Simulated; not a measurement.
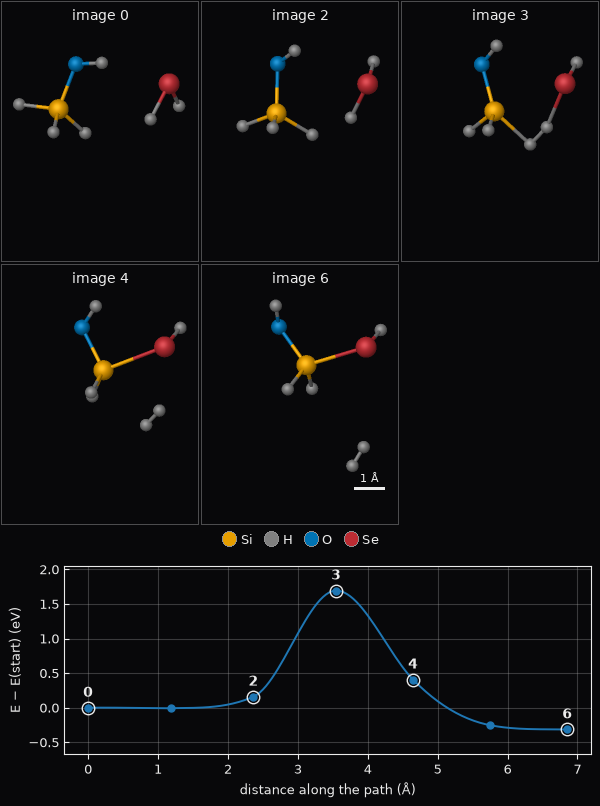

A nudged-elastic-band calculation for SiH$_{6}$SeO, made up at the start of SiH4O and H$_{2}$Se. Images are numbered from 0 (start) to 6 (end). A ball-and-stick model, seen at a tilt.

Method: RKS PBE0-D4/def2-SVP.

Input file:
```yaml
crystal:
  periodic: [false, false, false]
  atoms:
    - {symbol: Si, position_ang: [-1.087909, -0.999107, 0.275644]}
    - {symbol: H, position_ang: [-0.443696, -1.526611, -0.961754]}
    - {symbol: H, position_ang: [-2.406146, -1.649128, 0.461275]}
    - {symbol: H, position_ang: [-0.196510, -1.348129, 1.419229]}
    - {symbol: O, position_ang: [-1.366537, 0.616177, 0.183007]}
    - {symbol: H, position_ang: [2.330424, 0.786006, 0.479728]}
    - {symbol: Se, position_ang: [1.847128, 1.894702, -0.351989]}
    - {symbol: H, position_ang: [-0.583950, 1.167474, 0.051594]}
    - {symbol: H, position_ang: [1.907195, 1.058715, -1.556733]}
basis:
  gaussian: {orbitals: def2-SVP}
hamiltonian: {xc: pbe0, dispersion: d4}
neb:
  images: 5
  climbing: true
  max_iterations: 40
  initial_path: idpp
  final_atoms:
    - {symbol: Si, position_ang: [-0.608197, 0.201424, 0.254079]}
    - {symbol: H, position_ang: [1.378746, -2.892681, -0.271196]}
    - {symbol: H, position_ang: [-0.979192, -0.699085, -0.856490]}
    - {symbol: H, position_ang: [-0.412023, -0.542736, 1.523664]}
    - {symbol: O, position_ang: [-1.830976, 1.293505, 0.340126]}
    - {symbol: H, position_ang: [1.658362, -2.208033, -0.378952]}
    - {symbol: Se, position_ang: [1.429359, 1.158272, -0.091067]}
    - {symbol: H, position_ang: [-1.701688, 2.052659, 0.911605]}
    - {symbol: H, position_ang: [1.065609, 1.636776, -1.431768]}
```

Launched with:
```bash
dft run in.yaml --threads 4 --pin off --events-out ev --progress --plain --max-ram 9574MiB
```

> What happens along the path, and what is the barrier?

The highest point, image 3, lies 1.69 eV above the start and 2.01 eV above the end; the end is at −0.31 eV relative to the start. Breaking: H–Se (1.47 → 3.39 Å), H–Si (1.49 → 3.71 Å). Forming: H–H (3.89 → 0.75 Å), Se–Si (4.17 → 2.28 Å). The band converged in 21 iterations. The largest component of the band force went from 4.2 to 0.044 eV/Å. The climbing image converged on the top of the path. The largest force component is 0.49 eV/Å at the start and 0.46 eV/Å at the end; unless such forces sit on atoms held in place, that end is no minimum, and the barrier measured from it can be far off.

Limits of the set-up: the start holds two separate molecules, 2.6 Å apart at their closest, whose relative position is a soft coordinate.

The run took 2.5 min on 4 threads of Arm Neoverse V1, with other jobs on the host.
